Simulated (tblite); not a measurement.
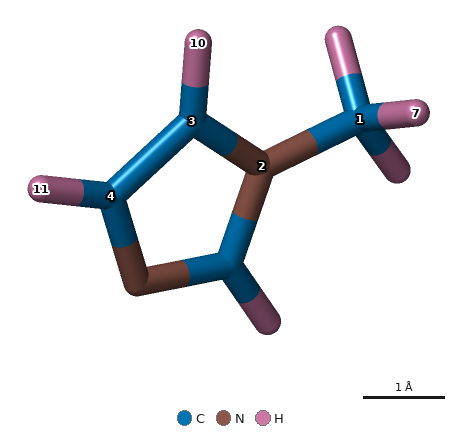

C$_{4}$H$_{6}$N$_{2}$, before the relaxation. The picture is a stick view, seen at a tilt.

Computed with GFN2-xTB geometry optimisation, gas phase in tblite.

```xyz
12

C    -1.6665   -0.1986    0.1338
N    -0.2469    0.0486   -0.0005
C     0.7377   -0.8897   -0.0314
C     1.9355   -0.1899   -0.1671
N     1.6181    1.1089   -0.1743
C     0.2969    1.2547   -0.0828
H    -1.8116   -0.6006    1.1697
H    -1.9186   -0.9460   -0.6074
H    -2.2551    0.7433    0.0134
H     0.6082   -1.9421    0.0185
H     2.9314   -0.5945   -0.2266
H    -0.2279    2.2053   -0.0713
```

What does the optimiser find from here?

Answer. After 15 geometry steps the energy has fallen by 5.68 kcal/mol. The atom that moves furthest after the best rigid fit is H8 (0.062 Å). Largest moves by element: H 0.062 Å, C 0.058 Å, N 0.055 Å. Near-neighbour distances that change, for instance: C3–C4 1.394 → 1.365 Å, N5–C6 1.332 → 1.304 Å, N2–C6 1.326 → 1.353 Å, C1–H7 1.121 → 1.093 Å. Among the angles between lasting bonds that change: N5–C4–H11 125.8° → 121.0°, N2–C1–H7 105.9° → 110.6°, C4–C3–H10 127.4° → 132.0°.

Step by step:

| step | E − E(0), kcal/mol |
| --- | --- |
| 0 | 0.00 |
| 1 | -3.31 |
| 2 | -4.45 |
| 3 | -5.24 |
| 4 | -5.39 |
| 5 | -5.49 |
| 6 | -5.57 |
| 7 | -5.64 |
| 8 | -5.67 |
| 9 | -5.67 |
| 10 | -5.68 |
| 11 | -5.68 |
| 12 | -5.68 |
| 13 | -5.68 |
| 14 | -5.68 |
| 15 | -5.68 |

Final geometry:

```xyz
12

C    -1.6511   -0.2213    0.1525
N    -0.2495    0.0463    0.0068
C     0.7516   -0.8833   -0.0376
C     1.9147   -0.1798   -0.1586
N     1.6505    1.1514   -0.1876
C     0.3548    1.2535   -0.0859
H    -1.8665   -0.6159    1.1490
H    -1.9778   -0.9533   -0.5889
H    -2.2103    0.7023    0.0105
H     0.5530   -1.9339    0.0172
H     2.9196   -0.5448   -0.2265
H    -0.1878    2.1782   -0.0769
```

After the run, drawn alike:

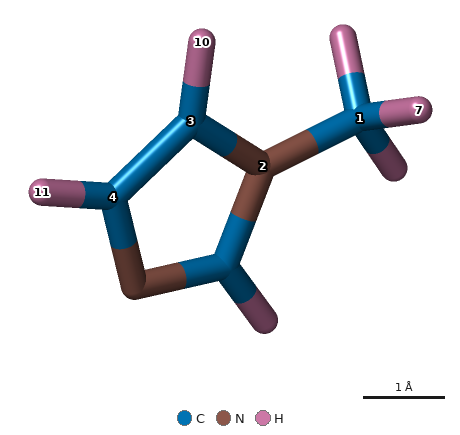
